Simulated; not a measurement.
# BaCeO₃: what the fields show

```yaml
crystal:
  lattice:
    - [-4.42059, 4.42059, 4.42059]
    - [4.42059, -4.42059, 4.42059]
    - [4.42059, 4.42059, -4.42059]
  atoms:
    - { symbol: Ba, position: [0.50000, 0.00000, 0.50000] }
    - { symbol: Ba, position: [0.00000, 0.50000, 0.50000] }
    - { symbol: Ba, position: [0.00000, 0.00000, 0.00000] }
    - { symbol: Ba, position: [0.50000, 0.50000, 0.00000] }
    - { symbol: Ce, position: [0.50000, 0.50000, 0.50000] }
    - { symbol: Ce, position: [0.00000, 0.00000, 0.50000] }
    - { symbol: Ce, position: [0.00000, 0.50000, 0.00000] }
    - { symbol: Ce, position: [0.50000, 0.00000, 0.00000] }
    - { symbol: O, position: [0.50000, 0.75000, 0.75000] }
    - { symbol: O, position: [0.00000, 0.25000, 0.75000] }
    - { symbol: O, position: [0.00000, 0.75000, 0.25000] }
    - { symbol: O, position: [0.50000, 0.25000, 0.25000] }
    - { symbol: O, position: [0.25000, 0.25000, 0.50000] }
    - { symbol: O, position: [0.75000, 0.75000, 0.50000] }
    - { symbol: O, position: [0.75000, 0.25000, 0.00000] }
    - { symbol: O, position: [0.25000, 0.75000, 0.00000] }
    - { symbol: O, position: [0.75000, 0.50000, 0.75000] }
    - { symbol: O, position: [0.25000, 0.00000, 0.75000] }
    - { symbol: O, position: [0.25000, 0.50000, 0.25000] }
    - { symbol: O, position: [0.75000, 0.00000, 0.25000] }
```

Space group Pm-3m; a generated structure, not necessarily the stable one; built by placing these elements on a known structure type; computed without spin polarisation; Hubbard U of 2.5 eV on Ce f only.

Level of theory: DFT PBEsol+U, scalar-relativistic, plane waves, PAW.

Core electrons are frozen (PAW), and the valence fields are smoothed inside the atomic spheres.

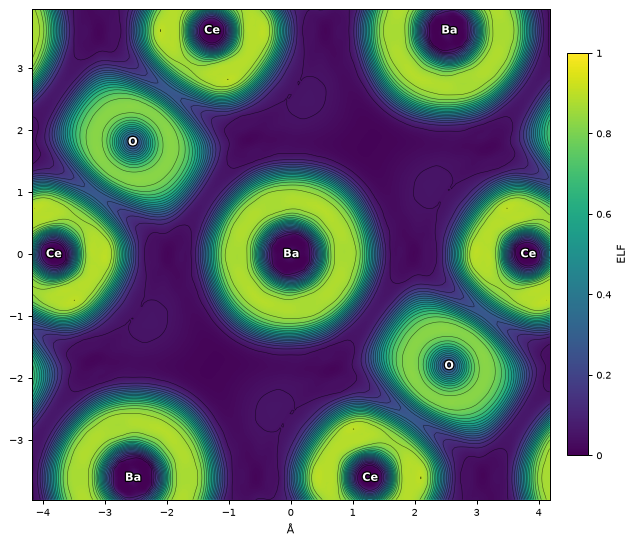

Figure 1. Electron localisation function on the (001) plane of the calculation cell.

Q: Read the bonding off the picture.

A:
- Atoms in the plane: Ba, Ce and O.
- Ce–O (2.21 Å): the ELF is about 0.30 at the midpoint: no shared electron pair shows on this line.
- Ba–O (3.13 Å): the ELF is about 0.05 at the midpoint (a largely ionic contact).
- The features right at Ba and Ce lie inside the PAW spheres, where the map follows smoothed inner orbitals and isn't to be read closely.

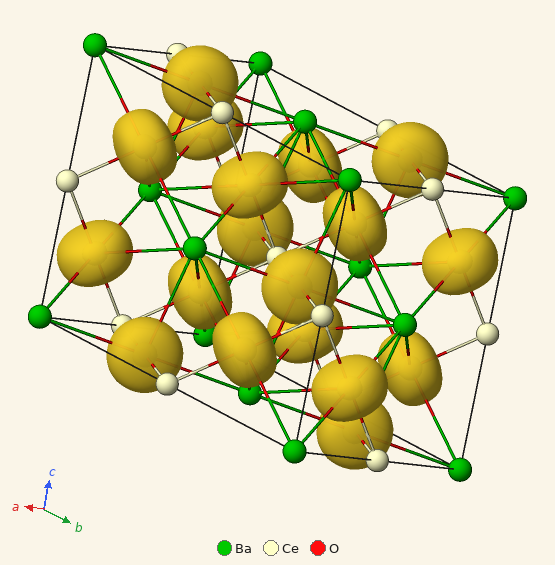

Figure 2. Isosurface of the ELF at 0.65 (yellow), seen at an oblique angle. Core shells and regions of very low density are left out. Sticks mark near contacts.

Q: Identify the bonds, lone pairs and shells in this picture.

A: At this value the surface marks out twelve regions wrapped around O (the valence shell of each), counted in one cell of 20 atoms. Any copies at cell faces, edges or corners count once.

Q: Metal or insulator at this level of theory?

A: It is gapped, with a Kohn–Sham gap of 2.8 eV on the k-point mesh (the band edges may lie off the mesh, which would make the gap smaller).

Time and hardware: the PBEsol+U single point behind this (20 atoms in its input) needed 5.3 s (wall time) on 8 threads of Arm Neoverse V2, with a peak memory of 0.84 GiB. Command: `dft run input.yaml --threads 8 --pin off --max-ram 14336MiB --backend cpu --events-out ev --progress --plain --runs-dir out`. The host was shared with other jobs. The program was a development build.
